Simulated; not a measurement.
# P on Zr(0001): the work function

The potential energy of an electron, averaged over planes parallel to the surface, for a clean slab of Zr(0001) and one with P on its upper face (PBE). Zero is each slab's Fermi level.

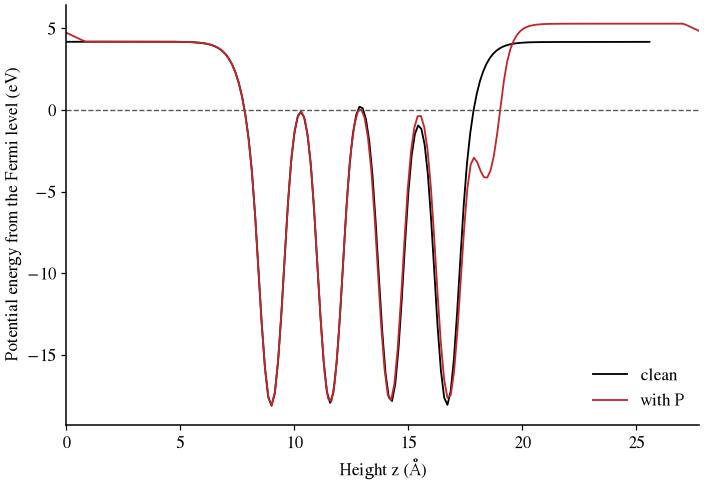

There is one P atom to 18.1 Å² of surface. P raises the work function of the covered face from 4.17 to 5.28 eV; the bare lower face of the same slab stays at 4.18 eV. A rise means that the layer carries a dipole with its negative end outwards, of 0.11 e Å for each adsorbate. The slopes at the cell's edges are the counter-step of the dipole correction.

Values given without a source come from calculations.

Wall times of the underlying runs (PBE, cutoff 420 eV), all on 4 threads of Arm Neoverse V2, shared host:

| run | formula | atoms | k-mesh | wall time |
| --- | --- | --- | --- | --- |
| relaxation of atoms | Zr | 4 | 12×12×1 | 10 s |
| relaxation of atoms and DOS | Zr8P | 18 | 6×6×1 | 4.6 min |
